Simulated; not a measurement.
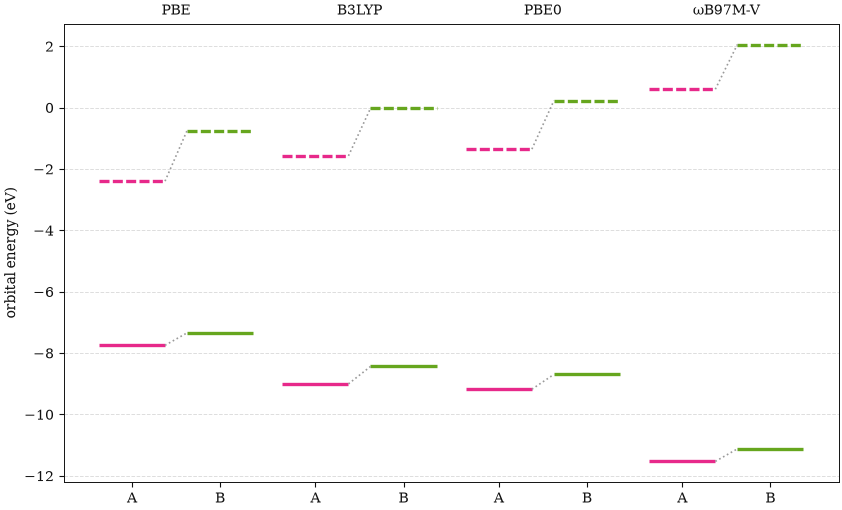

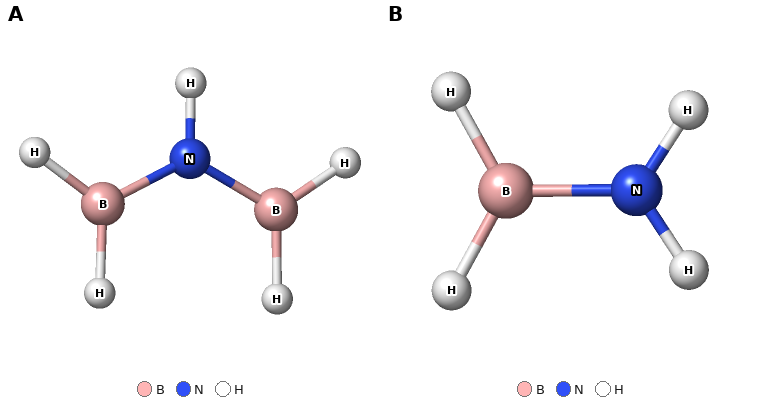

One change: A, B₂NH₅ (SMILES BNB), becomes B, BNH₄ (SMILES BN). BH₂ on N is replaced by H. HOMO (solid) and LUMO (dashed) computed in def2-TZVPP at PBE0-D4/def2-TZVP geometries, both minima by their frequencies, gas phase. Empty levels above zero depend strongly on the basis.

> What does the change do to HOMO and LUMO?

PBE: the HOMO rises by 0.41 eV, the LUMO rises by 1.65 eV, and the separation goes from 5.35 to 6.59 eV. B3LYP: the HOMO rises by 0.57 eV, the LUMO rises by 1.55 eV, and the separation goes from 7.43 to 8.41 eV. PBE0: the HOMO rises by 0.48 eV, the LUMO rises by 1.58 eV, and the separation goes from 7.83 to 8.92 eV. ωB97M-V: the HOMO rises by 0.41 eV, the LUMO rises by 1.46 eV, and the separation goes from 12.13 to 13.18 eV.

> Do the functionals agree on the effect?

They agree on the direction for both levels; the HOMO shift lies between 0.41 and 0.57 eV and the LUMO shift between 1.46 and 1.65 eV, while the separations themselves differ by up to 6.8 eV between functionals.
